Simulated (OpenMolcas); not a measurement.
## Multiconfigurational calculation for W⁵⁺ complex

System: W⁵⁺ with 6 ligands (F; octahedron, 1.804 Å), embedded in Cs2GeF6 by model potentials and point charges, whose field is part of the energies.
Method: state-averaged CASSCF, active space 1 electron in the shell 5d, basis ANO-RCC-VTZP on the metal and ANO-RCC-VDZP on the ligands, DKH2 scalar Hamiltonian, spin-orbit coupling by RASSI with atomic mean-field integrals (OpenMolcas).

## The input
```
&GATEWAY
Basis set
W.ANO-RCC-VTZP.
W1 0.0 0.0 0.0 Angstrom
End of basis
Basis set
F.ANO-RCC-VDZP.
L1 1.804000 0.000000 0.000000 Angstrom
L2 0.000000 1.804000 0.000000 Angstrom
L3 0.000000 0.000000 1.804000 Angstrom
End of basis
Basis set
Cs.EMB-AIMP.Seijo.0s.0s.ECP.Cs2GeF6.
PseudoCharge
* 16 symmetry-unique lattice sites within 7.6 angstrom
End of basis
Basis set
F.EMB-AIMP.Seijo.0s.0s.ECP.Cs2GeF6.
PseudoCharge
* 27 symmetry-unique lattice sites within 7.6 angstrom
End of basis
Basis set
Ge.EMB-AIMP.Seijo.0s.0s.ECP.Cs2GeF6.
PseudoCharge
* 6 symmetry-unique lattice sites within 7.6 angstrom
End of basis
Symmetry
XYZ
AngMom=0.0 0.0 0.0
AMFI
RICD
XField
1358 Angstrom 0
* Evjen-weighted lattice charges
&SEWARD
&RASSCF
FileOrb=start.orb
Symmetry=1
Spin=2
nActEl=1 0 0
Inactive=30 34
Ras2=5 0
CIRoot=5 5 1
SDav=5
CIMx=300
Iter=150 100
PrWF=0.3
OrbListing=Nothing
MaxOrb=0
LevShft=1.0
>>> COPY $Project.JobIph JOB001
&RASSI
NrOfJobIphs=1 5
1 2 3 4 5
IphNames
JOB001
EJob
SpinOrbit
DIPRint=1.0
SOCoupling=1000.0
Subsets=2
Property=9
'ANGMOM' 1 'ANGMOM' 2 'ANGMOM' 3 'MLTPL  1' 1 'MLTPL  1' 2 'MLTPL  1' 3
'AMFI' 1 'AMFI' 2 'AMFI' 3
SOProperty=3
'ANGMOM' 1 'ANGMOM' 2 'ANGMOM' 3
```

The file start.orb holds starting orbitals from an earlier step. A driver script formed the levels outside the program, from RASSI's spin-orbit matrix and the active-space energies, averaged over the components of each term or state.

Hardware: 1 thread of Arm Neoverse V1, 24 GiB of memory available, shared host.

Launched with:
```bash
OMP_NUM_THREADS=1 MOLCAS_MEM=2457 MOLCAS_PROJECT=a pymolcas a.inp > a.log  # once for each step of the input, in one work folder
```

## Output (extracts)
```
--- SEWARD ---
Basis set label: W.ANO-RCC...8S7P5D3F2G1H.

      Electronic valence basis set:
      ------------------
      Associated Effective Charge  74.000000 au
      Associated Actual Charge     74.000000 au
      Nuclear Model: Point charge

      Shell  nPrim  nBasis  Cartesian Spherical Contaminant
         s      24       8        X
         p      21       7        X
         d      15       5                 X
         f      11       3                 X
         g       4       2                 X
         h       2       1                 X
                  Relativistic Douglas-Kroll-Hess integrals:
                    - DKH order of Hamiltonian: 2
                    - DKH order of Properties : 0
                  Atomic mean-field integrals
--- RASSCF ---
Wave function specifications:
      -----------------------------

      Number of closed shell electrons         128
      Number of electrons in active shells       1
      Max number of holes in RAS1 space          0
      Max nr of electrons in RAS3 space          0
      Number of inactive orbitals               64
      Number of active orbitals                  5
      Number of secondary orbitals             119
      Spin quantum number                      0.5
      State symmetry                             1
Orbital specifications:
      -----------------------

      Symmetry species                           1   2
                                                ag  au
      Frozen orbitals                            0   0
      Inactive orbitals                         30  34
      Active orbitals                            5   0
      RAS1 orbitals                              0   0
      RAS2 orbitals                              5   0
      RAS3 orbitals                              0   0
      Secondary orbitals                        58  61
      Deleted orbitals                           0   0
      Number of basis functions                 93  95
      Number of CSFs                             5
      Number of root(s) required                 5
      Iter CI   SX   CI       RASSCF       Energy    max ROT     max BLB   max BLB  Level Ln srch  Step   QN
          iter iter root      energy       change     param      element    value   shift minimum  type update
 Nr of preliminary CI iterations:   1
      Total energies have been shifted. Add               -16000.00 au
        1   1   15    0  -723.58311387    0.00E+00  -1.31E-01*  30  33 1  4.84E-01*  0.82   0.00    SX    NO
        2   1   15    0  -724.91090145   -1.33E+00*  1.01E-01*  30  33 1  3.02E-01*  0.57   0.00    SX    NO
        3   1   15    0  -725.20438324   -2.93E-01* -3.15E-02   30  33 1  9.98E-02*  0.70   0.00    SX    NO
        4   1   14    0  -725.24476488   -4.04E-02* -1.23E-02   13  38 2 -5.22E-02*  0.73   0.00    SX    NO
        5   1   13    0  -725.25372259   -8.96E-03* -1.29E-02   13  38 2  3.96E-02*  0.72   1.12    QN   YES
        6   1   12    0  -725.25745028   -3.73E-03* -3.13E-03   30  33 1 -4.45E-03*  0.73   1.07    QN   YES
        7   1   11    0  -725.25759460   -1.44E-04* -1.60E-03   30  33 1 -2.84E-03*  0.73   1.52    LS   YES
        8   1   11    0  -725.25761352   -1.89E-05* -1.02E-03   30  33 1 -2.02E-03*  0.73   1.01    QN   YES
        9   1   10    0  -725.25763701   -2.35E-05* -4.88E-04   30  33 1 -1.19E-03*  0.73   1.48    LS   YES
       10   1   10    0  -725.25763974   -2.74E-06* -3.79E-04   30  33 1 -7.95E-04*  0.73   1.00    QN   YES
       11   1    9    0  -725.25764325   -3.50E-06* -1.89E-04   11  46 2 -2.46E-04*  0.73   1.50    LS   YES
       12   1    9    0  -725.25764367   -4.20E-07*  9.79E-05   17  66 2  1.71E-04*  0.73   0.98    QN   YES
       13   1    7    0  -725.25764394   -2.70E-07*  2.11E-05   27  42 2 -5.39E-05   0.73   1.20    QN   YES
       14   1    6    0  -725.25764396   -2.01E-08* -9.24E-06   27  42 2 -1.63E-05   0.73   1.21    QN   YES
       15   1    5    0  -725.25764396   -1.86E-09  -6.06E-06   17  66 2 -3.94E-06   0.73   1.23    QN   YES
      Convergence after 15 iterations
       16   1    5    0  -725.25764396   -1.96E-10  -6.06E-06   27  33 1  1.15E-06   0.73   1.23    QN   YES
      Natural orbitals and occupation numbers for root  1
      sym 1:  -0.000000   1.000000  -0.000000  -0.000000  -0.000000
      Natural orbitals and occupation numbers for root  2
      sym 1:  -0.000000   0.000000   0.000000   1.000000   0.000000
      Natural orbitals and occupation numbers for root  3
      sym 1:   1.000000   0.000000  -0.000000   0.000000  -0.000000
::    RASSCF root number  1 Total energy: -16725.35602135
::    RASSCF root number  2 Total energy: -16725.35602135
::    RASSCF root number  3 Total energy: -16725.35602135
::    RASSCF root number  4 Total energy: -16725.11007788
::    RASSCF root number  5 Total energy: -16725.11007787
--- RASSI ---
SPIN-FREE ENERGIES:
  (Shifted by EMIN (a.u.) =     -16725.3560213499)

 SF State       Relative EMIN(au)   Rel lowest level(eV)    D:o, cm**(-1)

     1             0.0000000000        0.0000000000              0.0000
     2             0.0000000000        0.0000000000              0.0000
     3             0.0000000007        0.0000000201              0.0002
     4             0.2459434738        6.6924628602          53978.3532
     5             0.2459434752        6.6924628986          53978.3536
     Dipole printing threshold changed to   1.00000000E+00
Eigenvalues of complex Hamiltonian:
   -----------------------------------
  (Shifted by EMIN (a.u.) =     -16725.3560213499)

 SO State       Relative EMIN(au)   Rel lowest level(eV)    D:o, cm**(-1)

     1            -0.0076164056        0.0000000000              0.0000
     2            -0.0076164056        0.0000000000              0.0000
     3            -0.0076164051        0.0000000134              0.0001
     4            -0.0076164051        0.0000000134              0.0001
     5             0.0129386021        0.5593302535           4511.3027
     6             0.0129386021        0.5593302535           4511.3027
     7             0.2470905785        6.9309301235          55901.7214
     8             0.2470905785        6.9309301235          55901.7214
     9             0.2470905799        6.9309301616          55901.7217
    10             0.2470905799        6.9309301616          55901.7217
Weights of the five most important spin-orbit-free states for each spin-orbit state.

 SO State  Total energy (au)           Spin-free states, spin, and weights
 -------------------------------------------------------------------------------------------------------
    1        -0.007616       2 0.5  0.5037    1 0.5  0.4917    4 0.5  0.0044    3 0.5  0.0001    5 0.5  0.0001
    2        -0.007616       2 0.5  0.5037    1 0.5  0.4917    4 0.5  0.0044    3 0.5  0.0001    5 0.5  0.0001
    3        -0.007616       3 0.5  0.6636    1 0.5  0.1719    2 0.5  0.1600    5 0.5  0.0044    4 0.5  0.0001
    4        -0.007616       3 0.5  0.6636    1 0.5  0.1719    2 0.5  0.1600    5 0.5  0.0044    4 0.5  0.0001
    5         0.012939       3 0.5  0.3333    2 0.5  0.3333    1 0.5  0.3333    5 0.5  0.0000    4 0.5  0.0000
    6         0.012939       3 0.5  0.3333    2 0.5  0.3333    1 0.5  0.3333    5 0.5  0.0000    4 0.5  0.0000
    7         0.247091       4 0.5  0.9955    1 0.5  0.0025    2 0.5  0.0019    3 0.5  0.0000    5 0.5  0.0000
    8         0.247091       4 0.5  0.9955    1 0.5  0.0025    2 0.5  0.0019    3 0.5  0.0000    5 0.5  0.0000
    9         0.247091       5 0.5  0.9955    3 0.5  0.0030    2 0.5  0.0011    1 0.5  0.0005    4 0.5  0.0000
   10         0.247091       5 0.5  0.9955    3 0.5  0.0030    2 0.5  0.0011    1 0.5  0.0005    4 0.5  0.0000
 -------------------------------------------------------------------------------------------------------
```

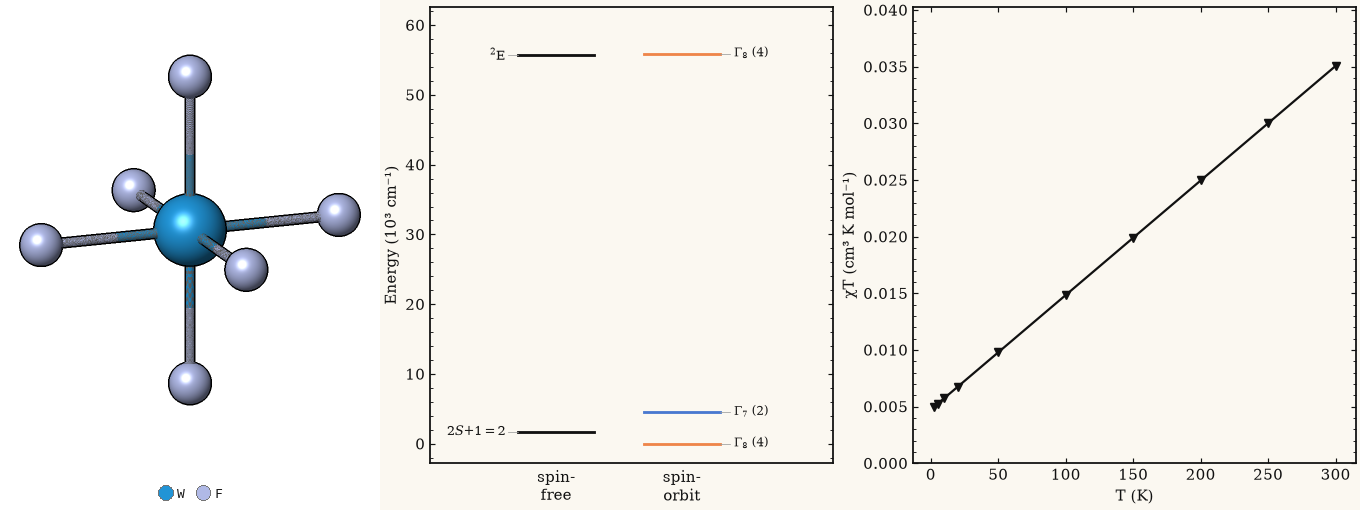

*W⁵⁺ (5d) as a dopant in Cs₂GeF₆, a cluster with its 6 nearest F⁻ at 1.804 Å (octahedron) embedded in model potentials and point charges; the geometry was set, not optimised, and its levels and susceptibility. Labels give the representation in O, Td, D4 or D3 as the site allows (double group for half-integer spin) where it could be assigned and, in brackets, the degeneracy; spin-free states, where drawn, share the zero of the spin-orbit levels. Powder susceptibility by Van Vleck's formula.*

The ground level is Γ₈, 4-fold degenerate, 100 % from states of spin multiplicity 2. The next level lies at 4,510 cm⁻¹ (Γ₇). χT is close to 0 cm³ K mol⁻¹ at 2 K and 0.0351 at 300 K, an effective moment of 0.53 μB. The active orbitals hold 70 to 82 % metal character (Löwdin), and the Mulliken charge of the metal is +2.87.

## Key numbers

```
                                 quantity                 value
                                  outcome             converged
      energy of the lowest spin-free term  −16725.35602 hartree
    energy of the lowest spin-orbit level  −16725.36364 hartree
largest spread among components of a term              0.0 cm⁻¹
                                wall time                  31 s
                              peak memory              0.65 GiB
```

## Remarks

Limits: covalent bonds, ligand orbitals missing from the active space; the geometry is set by hand, with no relaxation.
